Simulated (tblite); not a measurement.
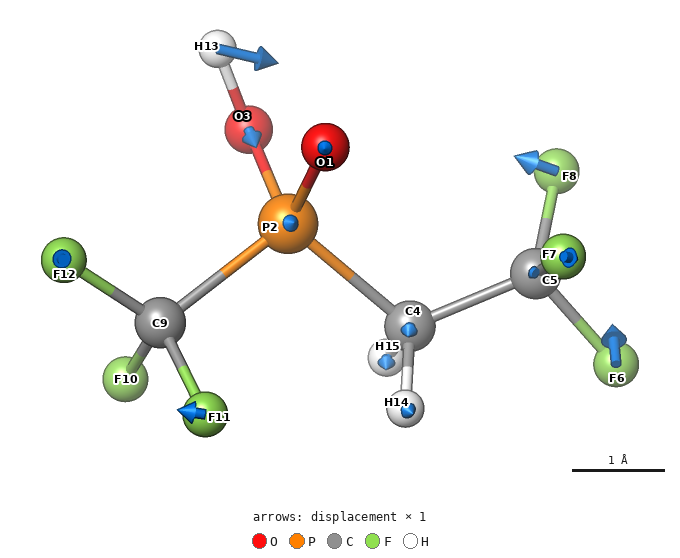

This is a relaxation of C₃H₃F₆O₂P. The starting structure is drawn; blue arrows show the displacements, at their true length. The two geometries are superimposed by the best rigid fit.

The picture is a ball-and-stick view, seen at a tilt.

Computed with GFN2-xTB geometry optimisation, gas phase (tblite 0.8.0). 

Question: What happened in the run?

Answer: H13 moves most after the best rigid fit: 0.72 Å. Largest moves by element: H 0.72 Å, F 0.60 Å, O 0.27 Å, P 0.18 Å, C 0.18 Å. Some distances before and after: P2–O3 1.694 → 1.585 Å, P2–C9 1.811 → 1.885 Å, O1–P2 1.520 → 1.452 Å, C5–F6 1.398 → 1.338 Å. Among the angles between lasting bonds that change: O3–P2–C9 109.9° → 99.8°, P2–C4–C5 113.7° → 104.9°, C4–C5–F6 105.4° → 113.1°. Groups turn about P2–O3 by about 40°. Over 78 geometry steps the energy falls by 27.2 kcal/mol.
